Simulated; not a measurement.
**Molecular dynamics of TaH3ClO2F3 (part 1 of 3)**

TaH3ClO2F3, computed with RKS BHLYP-D4/def2-SVP.

It belongs to a series of runs on one base structure; here: dynamics from the highest image of the converged band.

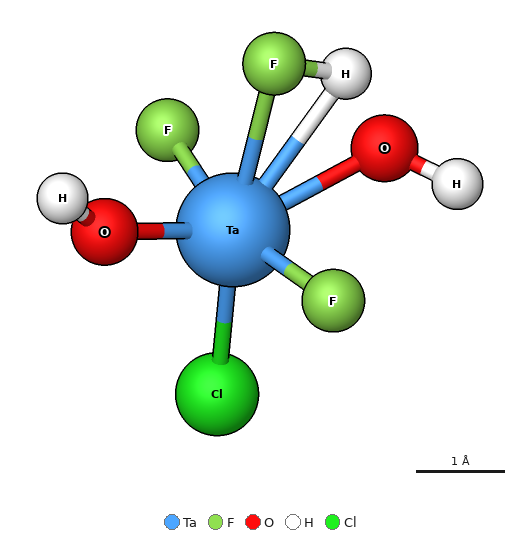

*The structure as given in the input (ball-and-stick view, seen at a tilt). Sticks mark near contacts.*

### Input
```yaml
crystal:
  periodic: [false, false, false]
  atoms:
    - { symbol: Ta, position_ang: [-0.365226, -0.428515, -0.157304] }
    - { symbol: F, position_ang: [1.723442, 0.306917, -0.274878] }
    - { symbol: F, position_ang: [0.103525, -1.096414, 1.55151] }
    - { symbol: F, position_ang: [-0.375693, 0.013883, -1.980631] }
    - { symbol: O, position_ang: [-0.740423, 1.276636, 0.45048] }
    - { symbol: H, position_ang: [-0.429666, 2.133866, 0.727615] }
    - { symbol: Cl, position_ang: [-2.383462, -1.518525, -0.207072] }
    - { symbol: O, position_ang: [1.066572, -1.774967, -0.740338] }
    - { symbol: H, position_ang: [1.279391, -2.509435, -0.163538] }
    - { symbol: H, position_ang: [1.822641, -0.705846, -0.573545] }
basis:
  gaussian: { orbitals: def2-SVP }
hamiltonian:
  xc: { name: BHLYP }
  dispersion: d4
md:
  timestep: 0.5
  n_steps: 200
  ensemble: nve
  temperature: 100.0
  initial_velocities: maxwell_boltzmann
  seed: 3144
```

Launched with:
```bash
dft run input.yaml --threads 4 --pin off --max-ram 5120MiB --backend cpu --events-out ev --progress --plain --runs-dir out
```

### Log
```
Engine: dft, aarch64-unknown-linux-gnu
Functional definition: BHLYP
  parameter a = 0.5
  exchange = (1 - a)*b88_x + a*exact_x
  correlation = lyp_c
1377 factors; integrals over basis functions are off by at most 2.6e-4 eV
mean field evaluation 1: about -26343.2597 eV, gradient 8.0e1 eV
mean field evaluation 2: about -26322.3637 eV, gradient 1.4e2 eV
mean field evaluation 4: about -26354.1588 eV, gradient 5.0e0 eV
mean field evaluation 8: about -26354.3622 eV, gradient 8.2e-1 eV
mean field evaluation 16: about -26354.3636 eV, gradient 2.1e-4 eV
mean field -26354.36356806 eV, -968.5049974970 hartree, gradient 5.1e-5 eV, S^2 0.000000; 0 other end points of the search recorded, 0 dependent functions left out
the calculation of the forces begins
reference -26354.36378152 eV, -968.5050053415 hartree; 38, 38 occupied and 97, 97 virtual orbitals, 1377 factors
md step     0: t =     0.00 fs  T =   100.0 K  F+E_penalty+E_count = -26354.65032934 eV  E_kin = 0.103408 eV  conserved = -26354.54692134 eV  (31 SCF iters)
these checks for a lower state are left out or cut short: starts, cluster_reference, orbital_swaps, neighbouring_geometries, increment
1377 factors; integrals over basis functions are off by at most 2.6e-4 eV
mean field -26354.36198636 eV, -968.5049393705 hartree, gradient 2.6e-5 eV, S^2 0.000000; 0 other end points of the search recorded, 0 dependent functions left out
the calculation of the forces begins
reference -26354.36219986 eV, -968.5049472164 hartree; 38, 38 occupied and 97, 97 virtual orbitals, 1377 factors
md step     1: t =     0.50 fs  T =    98.4 K  F+E_penalty+E_count = -26354.64865533 eV  E_kin = 0.101784 eV  conserved = -26354.54687112 eV  (37 SCF iters, 3 dispersion substeps)
[... from here on the SCF iterations and repeated set-up lines of each step are left out, up to the last step ...]
md step     2: t =     1.00 fs  T =    94.4 K  F+E_penalty+E_count = -26354.64437152 eV  E_kin = 0.097614 eV  conserved = -26354.54675758 eV  (37 SCF iters, 3 dispersion substeps)
md step     3: t =     1.50 fs  T =    89.5 K  F+E_penalty+E_count = -26354.63920780 eV  E_kin = 0.092569 eV  conserved = -26354.54663909 eV  (37 SCF iters, 3 dispersion substeps)
md step     4: t =     2.00 fs  T =    85.5 K  F+E_penalty+E_count = -26354.63497068 eV  E_kin = 0.088393 eV  conserved = -26354.54657773 eV  (37 SCF iters, 3 dispersion substeps)
md step     5: t =     2.50 fs  T =    83.2 K  F+E_penalty+E_count = -26354.63259544 eV  E_kin = 0.085995 eV  conserved = -26354.54660089 eV  (37 SCF iters, 3 dispersion substeps)
md step     6: t =     3.00 fs  T =    82.2 K  F+E_penalty+E_count = -26354.63172745 eV  E_kin = 0.085043 eV  conserved = -26354.54668458 eV  (37 SCF iters, 3 dispersion substeps)
md step     7: t =     3.50 fs  T =    81.5 K  F+E_penalty+E_count = -26354.63108191 eV  E_kin = 0.084311 eV  conserved = -26354.54677094 eV  (37 SCF iters, 3 dispersion substeps)
md step     8: t =     4.00 fs  T =    79.8 K  F+E_penalty+E_count = -26354.62932146 eV  E_kin = 0.082515 eV  conserved = -26354.54680649 eV  (37 SCF iters, 3 dispersion substeps)
md step     9: t =     4.50 fs  T =    76.5 K  F+E_penalty+E_count = -26354.62589275 eV  E_kin = 0.079123 eV  conserved = -26354.54676932 eV  (37 SCF iters, 3 dispersion substeps)
md step    10: t =     5.00 fs  T =    72.2 K  F+E_penalty+E_count = -26354.62137245 eV  E_kin = 0.074695 eV  conserved = -26354.54667707 eV  (38 SCF iters, 3 dispersion substeps)
md step    11: t =     5.50 fs  T =    68.3 K  F+E_penalty+E_count = -26354.61719149 eV  E_kin = 0.070615 eV  conserved = -26354.54657626 eV  (37 SCF iters, 3 dispersion substeps)
md step    12: t =     6.00 fs  T =    66.1 K  F+E_penalty+E_count = -26354.61491497 eV  E_kin = 0.068397 eV  conserved = -26354.54651792 eV  (38 SCF iters, 3 dispersion substeps)
md step    13: t =     6.50 fs  T =    66.6 K  F+E_penalty+E_count = -26354.61544766 eV  E_kin = 0.068915 eV  conserved = -26354.54653283 eV  (37 SCF iters, 3 dispersion substeps)
md step    14: t =     7.00 fs  T =    69.6 K  F+E_penalty+E_count = -26354.61855965 eV  E_kin = 0.071945 eV  conserved = -26354.54661447 eV  (37 SCF iters, 3 dispersion substeps)
md step    15: t =     7.50 fs  T =    73.8 K  F+E_penalty+E_count = -26354.62299073 eV  E_kin = 0.076270 eV  conserved = -26354.54672057 eV  (38 SCF iters, 3 dispersion substeps)
md step    16: t =     8.00 fs  T =    77.7 K  F+E_penalty+E_count = -26354.62710794 eV  E_kin = 0.080314 eV  conserved = -26354.54679426 eV  (32 SCF iters, 3 dispersion substeps)
md step    17: t =     8.50 fs  T =    80.3 K  F+E_penalty+E_count = -26354.62978893 eV  E_kin = 0.082995 eV  conserved = -26354.54679367 eV  (37 SCF iters, 3 dispersion substeps)
md step    18: t =     9.00 fs  T =    81.6 K  F+E_penalty+E_count = -26354.63105747 eV  E_kin = 0.084339 eV  conserved = -26354.54671819 eV  (37 SCF iters, 3 dispersion substeps)
md step    19: t =     9.50 fs  T =    82.7 K  F+E_penalty+E_count = -26354.63208620 eV  E_kin = 0.085475 eV  conserved = -26354.54661164 eV  (37 SCF iters, 3 dispersion substeps)
md step    20: t =    10.00 fs  T =    85.1 K  F+E_penalty+E_count = -26354.63452323 eV  E_kin = 0.087985 eV  conserved = -26354.54653797 eV  (37 SCF iters, 3 dispersion substeps)
md step    21: t =    10.50 fs  T =    89.9 K  F+E_penalty+E_count = -26354.63951604 eV  E_kin = 0.092974 eV  conserved = -26354.54654165 eV  (37 SCF iters, 3 dispersion substeps)
md step    22: t =    11.00 fs  T =    97.1 K  F+E_penalty+E_count = -26354.64703314 eV  E_kin = 0.100413 eV  conserved = -26354.54661970 eV  (37 SCF iters, 3 dispersion substeps)
md step    23: t =    11.50 fs  T =   105.6 K  F+E_penalty+E_count = -26354.65590521 eV  E_kin = 0.109179 eV  conserved = -26354.54672624 eV  (38 SCF iters, 3 dispersion substeps)
md step    24: t =    12.00 fs  T =   113.8 K  F+E_penalty+E_count = -26354.66452199 eV  E_kin = 0.117718 eV  conserved = -26354.54680394 eV  (38 SCF iters, 3 dispersion substeps)
md step    25: t =    12.50 fs  T =   120.8 K  F+E_penalty+E_count = -26354.67171628 eV  E_kin = 0.124899 eV  conserved = -26354.54681699 eV  (37 SCF iters, 3 dispersion substeps)
md step    26: t =    13.00 fs  T =   126.3 K  F+E_penalty+E_count = -26354.67732677 eV  E_kin = 0.130560 eV  conserved = -26354.54676710 eV  (37 SCF iters, 3 dispersion substeps)
md step    27: t =    13.50 fs  T =   131.0 K  F+E_penalty+E_count = -26354.68218571 eV  E_kin = 0.135497 eV  conserved = -26354.54668824 eV  (37 SCF iters, 3 dispersion substeps)
md step    28: t =    14.00 fs  T =   136.3 K  F+E_penalty+E_count = -26354.68759395 eV  E_kin = 0.140965 eV  conserved = -26354.54662927 eV  (37 SCF iters, 3 dispersion substeps)
md step    29: t =    14.50 fs  T =   143.1 K  F+E_penalty+E_count = -26354.69455977 eV  E_kin = 0.147929 eV  conserved = -26354.54663036 eV  (37 SCF iters, 3 dispersion substeps)
md step    30: t =    15.00 fs  T =   151.3 K  F+E_penalty+E_count = -26354.70317750 eV  E_kin = 0.156477 eV  conserved = -26354.54670096 eV  (37 SCF iters, 3 dispersion substeps)
md step    31: t =    15.50 fs  T =   160.2 K  F+E_penalty+E_count = -26354.71248384 eV  E_kin = 0.165673 eV  conserved = -26354.54681084 eV  (37 SCF iters, 3 dispersion substeps)
md step    32: t =    16.00 fs  T =   168.3 K  F+E_penalty+E_count = -26354.72092412 eV  E_kin = 0.174023 eV  conserved = -26354.54690148 eV  (37 SCF iters, 3 dispersion substeps)
md step    33: t =    16.50 fs  T =   174.4 K  F+E_penalty+E_count = -26354.72724344 eV  E_kin = 0.180327 eV  conserved = -26354.54691634 eV  (37 SCF iters, 3 dispersion substeps)
md step    34: t =    17.00 fs  T =   178.4 K  F+E_penalty+E_count = -26354.73134040 eV  E_kin = 0.184506 eV  conserved = -26354.54683433 eV  (33 SCF iters, 3 dispersion substeps)
md step    35: t =    17.50 fs  T =   181.7 K  F+E_penalty+E_count = -26354.73457096 eV  E_kin = 0.187883 eV  conserved = -26354.54668783 eV  (38 SCF iters, 3 dispersion substeps)
md step    36: t =    18.00 fs  T =   186.3 K  F+E_penalty+E_count = -26354.73923928 eV  E_kin = 0.192689 eV  conserved = -26354.54655012 eV  (37 SCF iters, 3 dispersion substeps)
md step    37: t =    18.50 fs  T =   194.4 K  F+E_penalty+E_count = -26354.74748219 eV  E_kin = 0.200989 eV  conserved = -26354.54649333 eV  (37 SCF iters, 3 dispersion substeps)
md step    38: t =    19.00 fs  T =   206.6 K  F+E_penalty+E_count = -26354.76017679 eV  E_kin = 0.213632 eV  conserved = -26354.54654466 eV  (37 SCF iters, 3 dispersion substeps)
md step    39: t =    19.50 fs  T =   222.3 K  F+E_penalty+E_count = -26354.77653187 eV  E_kin = 0.229860 eV  conserved = -26354.54667148 eV  (37 SCF iters, 3 dispersion substeps)
md step    40: t =    20.00 fs  T =   239.6 K  F+E_penalty+E_count = -26354.79459096 eV  E_kin = 0.247787 eV  conserved = -26354.54680426 eV  (37 SCF iters, 3 dispersion substeps)
md step    41: t =    20.50 fs  T =   256.7 K  F+E_penalty+E_count = -26354.81229980 eV  E_kin = 0.265422 eV  conserved = -26354.54687802 eV  (37 SCF iters, 3 dispersion substeps)
md step    42: t =    21.00 fs  T =   272.4 K  F+E_penalty+E_count = -26354.82850908 eV  E_kin = 0.281644 eV  conserved = -26354.54686496 eV  (37 SCF iters, 3 dispersion substeps)
md step    43: t =    21.50 fs  T =   286.9 K  F+E_penalty+E_count = -26354.84342039 eV  E_kin = 0.296640 eV  conserved = -26354.54678073 eV  (37 SCF iters, 3 dispersion substeps)
md step    44: t =    22.00 fs  T =   301.4 K  F+E_penalty+E_count = -26354.85834609 eV  E_kin = 0.311673 eV  conserved = -26354.54667330 eV  (37 SCF iters, 3 dispersion substeps)
md step    45: t =    22.50 fs  T =   317.5 K  F+E_penalty+E_count = -26354.87495958 eV  E_kin = 0.328359 eV  conserved = -26354.54660032 eV  (37 SCF iters, 3 dispersion substeps)
md step    46: t =    23.00 fs  T =   336.3 K  F+E_penalty+E_count = -26354.89439360 eV  E_kin = 0.347790 eV  conserved = -26354.54660355 eV  (37 SCF iters, 3 dispersion substeps)
md step    47: t =    23.50 fs  T =   357.7 K  F+E_penalty+E_count = -26354.91658971 eV  E_kin = 0.369900 eV  conserved = -26354.54668960 eV  (37 SCF iters, 3 dispersion substeps)
md step    48: t =    24.00 fs  T =   380.4 K  F+E_penalty+E_count = -26354.94020201 eV  E_kin = 0.393376 eV  conserved = -26354.54682564 eV  (37 SCF iters, 3 dispersion substeps)
md step    49: t =    24.50 fs  T =   402.4 K  F+E_penalty+E_count = -26354.96311611 eV  E_kin = 0.416162 eV  conserved = -26354.54695393 eV  (37 SCF iters, 3 dispersion substeps)
md step    50: t =    25.00 fs  T =   421.9 K  F+E_penalty+E_count = -26354.98334323 eV  E_kin = 0.436322 eV  conserved = -26354.54702160 eV  (37 SCF iters, 3 dispersion substeps)
md step    51: t =    25.50 fs  T =   437.9 K  F+E_penalty+E_count = -26354.99984259 eV  E_kin = 0.452836 eV  conserved = -26354.54700626 eV  (37 SCF iters, 3 dispersion substeps)
md step    52: t =    26.00 fs  T =   450.6 K  F+E_penalty+E_count = -26355.01286826 eV  E_kin = 0.465943 eV  conserved = -26354.54692489 eV  (32 SCF iters, 3 dispersion substeps)
md step    53: t =    26.50 fs  T =   461.2 K  F+E_penalty+E_count = -26355.02370636 eV  E_kin = 0.476886 eV  conserved = -26354.54681999 eV  (37 SCF iters, 3 dispersion substeps)
md step    54: t =    27.00 fs  T =   471.2 K  F+E_penalty+E_count = -26355.03401283 eV  E_kin = 0.487278 eV  conserved = -26354.54673506 eV  (37 SCF iters, 3 dispersion substeps)
md step    55: t =    27.50 fs  T =   482.0 K  F+E_penalty+E_count = -26355.04513098 eV  E_kin = 0.498435 eV  conserved = -26354.54669600 eV  (37 SCF iters, 3 dispersion substeps)
md step    56: t =    28.00 fs  T =   494.1 K  F+E_penalty+E_count = -26355.05767670 eV  E_kin = 0.510969 eV  conserved = -26354.54670729 eV  (37 SCF iters, 3 dispersion substeps)
md step    57: t =    28.50 fs  T =   507.4 K  F+E_penalty+E_count = -26355.07147458 eV  E_kin = 0.524722 eV  conserved = -26354.54675303 eV  (37 SCF iters, 3 dispersion substeps)
md step    58: t =    29.00 fs  T =   521.3 K  F+E_penalty+E_count = -26355.08582483 eV  E_kin = 0.539025 eV  conserved = -26354.54679989 eV  (37 SCF iters, 3 dispersion substeps)
md step    59: t =    29.50 fs  T =   535.0 K  F+E_penalty+E_count = -26355.10002788 eV  E_kin = 0.553217 eV  conserved = -26354.54681118 eV  (37 SCF iters, 3 dispersion substeps)
md step    60: t =    30.00 fs  T =   548.5 K  F+E_penalty+E_count = -26355.11394564 eV  E_kin = 0.567176 eV  conserved = -26354.54676950 eV  (37 SCF iters, 3 dispersion substeps)
md step    61: t =    30.50 fs  T =   562.4 K  F+E_penalty+E_count = -26355.12824739 eV  E_kin = 0.581553 eV  conserved = -26354.54669485 eV  (37 SCF iters, 3 dispersion substeps)
md step    62: t =    31.00 fs  T =   577.8 K  F+E_penalty+E_count = -26355.14409276 eV  E_kin = 0.597458 eV  conserved = -26354.54663483 eV  (37 SCF iters, 3 dispersion substeps)
md step    63: t =    31.50 fs  T =   595.5 K  F+E_penalty+E_count = -26355.16239908 eV  E_kin = 0.615764 eV  conserved = -26354.54663463 eV  (36 SCF iters, 3 dispersion substeps)
md step    64: t =    32.00 fs  T =   615.5 K  F+E_penalty+E_count = -26355.18317209 eV  E_kin = 0.636469 eV  conserved = -26354.54670278 eV  (36 SCF iters, 3 dispersion substeps)
md step    65: t =    32.50 fs  T =   636.9 K  F+E_penalty+E_count = -26355.20537660 eV  E_kin = 0.658569 eV  conserved = -26354.54680752 eV  (36 SCF iters, 3 dispersion substeps)
md step    66: t =    33.00 fs  T =   658.1 K  F+E_penalty+E_count = -26355.22741681 eV  E_kin = 0.680516 eV  conserved = -26354.54690063 eV  (36 SCF iters, 3 dispersion substeps)
md step    67: t =    33.50 fs  T =   677.8 K  F+E_penalty+E_count = -26355.24786931 eV  E_kin = 0.700919 eV  conserved = -26354.54695023 eV  (36 SCF iters, 3 dispersion substeps)
md step    68: t =    34.00 fs  T =   695.3 K  F+E_penalty+E_count = -26355.26597299 eV  E_kin = 0.719014 eV  conserved = -26354.54695883 eV  (36 SCF iters, 3 dispersion substeps)
md step    69: t =    34.50 fs  T =   710.4 K  F+E_penalty+E_count = -26355.28160962 eV  E_kin = 0.734657 eV  conserved = -26354.54695270 eV  (36 SCF iters, 3 dispersion substeps)
md step    70: t =    35.00 fs  T =   723.3 K  F+E_penalty+E_count = -26355.29491356 eV  E_kin = 0.747957 eV  conserved = -26354.54695685 eV  (32 SCF iters, 3 dispersion substeps)
md step    71: t =    35.50 fs  T =   733.9 K  F+E_penalty+E_count = -26355.30588210 eV  E_kin = 0.758904 eV  conserved = -26354.54697796 eV  (36 SCF iters, 3 dispersion substeps)
md step    72: t =    36.00 fs  T =   742.0 K  F+E_penalty+E_count = -26355.31424898 eV  E_kin = 0.767240 eV  conserved = -26354.54700858 eV  (36 SCF iters, 3 dispersion substeps)
md step    73: t =    36.50 fs  T =   747.1 K  F+E_penalty+E_count = -26355.31957808 eV  E_kin = 0.772537 eV  conserved = -26354.54704077 eV  (36 SCF iters, 3 dispersion substeps)
md step    74: t =    37.00 fs  T =   748.8 K  F+E_penalty+E_count = -26355.32139582 eV  E_kin = 0.774329 eV  conserved = -26354.54706727 eV  (36 SCF iters, 3 dispersion substeps)
md step    75: t =    37.50 fs  T =   746.8 K  F+E_penalty+E_count = -26355.31933317 eV  E_kin = 0.772260 eV  conserved = -26354.54707279 eV  (36 SCF iters, 3 dispersion substeps)
md step    76: t =    38.00 fs  T =   741.1 K  F+E_penalty+E_count = -26355.31337430 eV  E_kin = 0.766337 eV  conserved = -26354.54703709 eV  (36 SCF iters, 3 dispersion substeps)
md step    77: t =    38.50 fs  T =   732.2 K  F+E_penalty+E_count = -26355.30414737 eV  E_kin = 0.757192 eV  conserved = -26354.54695583 eV  (36 SCF iters, 3 dispersion substeps)
md step    78: t =    39.00 fs  T =   721.5 K  F+E_penalty+E_count = -26355.29296211 eV  E_kin = 0.746106 eV  conserved = -26354.54685586 eV  (36 SCF iters, 3 dispersion substeps)
md step    79: t =    39.50 fs  T =   710.4 K  F+E_penalty+E_count = -26355.28139342 eV  E_kin = 0.734611 eV  conserved = -26354.54678200 eV  (36 SCF iters, 3 dispersion substeps)
md step    80: t =    40.00 fs  T =   700.0 K  F+E_penalty+E_count = -26355.27060990 eV  E_kin = 0.723845 eV  conserved = -26354.54676467 eV  (36 SCF iters, 3 dispersion substeps)
md step    81: t =    40.50 fs  T =   690.6 K  F+E_penalty+E_count = -26355.26092050 eV  E_kin = 0.714123 eV  conserved = -26354.54679771 eV  (36 SCF iters, 3 dispersion substeps)
md step    82: t =    41.00 fs  T =   681.8 K  F+E_penalty+E_count = -26355.25186328 eV  E_kin = 0.705017 eV  conserved = -26354.54684604 eV  (36 SCF iters, 3 dispersion substeps)
md step    83: t =    41.50 fs  T =   672.9 K  F+E_penalty+E_count = -26355.24273144 eV  E_kin = 0.695858 eV  conserved = -26354.54687364 eV  (36 SCF iters, 3 dispersion substeps)
md step    84: t =    42.00 fs  T =   663.6 K  F+E_penalty+E_count = -26355.23311744 eV  E_kin = 0.686248 eV  conserved = -26354.54686949 eV  (36 SCF iters, 3 dispersion substeps)
md step    85: t =    42.50 fs  T =   654.0 K  F+E_penalty+E_count = -26355.22309012 eV  E_kin = 0.676240 eV  conserved = -26354.54685055 eV  (36 SCF iters, 3 dispersion substeps)
md step    86: t =    43.00 fs  T =   644.2 K  F+E_penalty+E_count = -26355.21295253 eV  E_kin = 0.666110 eV  conserved = -26354.54684206 eV  (36 SCF iters, 3 dispersion substeps)
md step    87: t =    43.50 fs  T =   634.4 K  F+E_penalty+E_count = -26355.20286818 eV  E_kin = 0.656015 eV  conserved = -26354.54685335 eV  (36 SCF iters, 3 dispersion substeps)
md step    88: t =    44.00 fs  T =   624.5 K  F+E_penalty+E_count = -26355.19270449 eV  E_kin = 0.645830 eV  conserved = -26354.54687399 eV  (31 SCF iters, 3 dispersion substeps)
md step    89: t =    44.50 fs  T =   614.3 K  F+E_penalty+E_count = -26355.18215974 eV  E_kin = 0.635269 eV  conserved = -26354.54689122 eV  (37 SCF iters, 3 dispersion substeps)
md step    90: t =    45.00 fs  T =   603.5 K  F+E_penalty+E_count = -26355.17093807 eV  E_kin = 0.624033 eV  conserved = -26354.54690516 eV  (37 SCF iters, 3 dispersion substeps)
md step    91: t =    45.50 fs  T =   591.7 K  F+E_penalty+E_count = -26355.15877258 eV  E_kin = 0.611854 eV  conserved = -26354.54691865 eV  (37 SCF iters, 3 dispersion substeps)
md step    92: t =    46.00 fs  T =   578.8 K  F+E_penalty+E_count = -26355.14541850 eV  E_kin = 0.598499 eV  conserved = -26354.54691957 eV  (37 SCF iters, 3 dispersion substeps)
md step    93: t =    46.50 fs  T =   564.7 K  F+E_penalty+E_count = -26355.13085131 eV  E_kin = 0.583967 eV  conserved = -26354.54688441 eV  (36 SCF iters, 3 dispersion substeps)
md step    94: t =    47.00 fs  T =   550.1 K  F+E_penalty+E_count = -26355.11561079 eV  E_kin = 0.568806 eV  conserved = -26354.54680450 eV  (36 SCF iters, 3 dispersion substeps)
md step    95: t =    47.50 fs  T =   535.9 K  F+E_penalty+E_count = -26355.10092524 eV  E_kin = 0.554207 eV  conserved = -26354.54671832 eV  (36 SCF iters, 3 dispersion substeps)
md step    96: t =    48.00 fs  T =   523.8 K  F+E_penalty+E_count = -26355.08827465 eV  E_kin = 0.541631 eV  conserved = -26354.54664414 eV  (36 SCF iters, 3 dispersion substeps)
md step    97: t =    48.50 fs  T =   514.6 K  F+E_penalty+E_count = -26355.07880869 eV  E_kin = 0.532186 eV  conserved = -26354.54662305 eV  (36 SCF iters, 3 dispersion substeps)
md step    98: t =    49.00 fs  T =   508.9 K  F+E_penalty+E_count = -26355.07287860 eV  E_kin = 0.526234 eV  conserved = -26354.54664416 eV  (37 SCF iters, 3 dispersion substeps)
md step    99: t =    49.50 fs  T =   506.3 K  F+E_penalty+E_count = -26355.07020377 eV  E_kin = 0.523534 eV  conserved = -26354.54666958 eV  (37 SCF iters, 3 dispersion substeps)
md step   100: t =    50.00 fs  T =   506.5 K  F+E_penalty+E_count = -26355.07042619 eV  E_kin = 0.523759 eV  conserved = -26354.54666713 eV  (37 SCF iters, 3 dispersion substeps)
md step   101: t =    50.50 fs  T =   509.6 K  F+E_penalty+E_count = -26355.07358622 eV  E_kin = 0.526951 eV  conserved = -26354.54663556 eV  (37 SCF iters, 3 dispersion substeps)
```

Timing: the BHLYP-D4/def2-SVP dynamics run behind this (10 atoms in its input) took 11 min on 4 threads of Arm Neoverse V1, with a peak memory of 0.42 GiB. The host was shared, and the program was a development build.
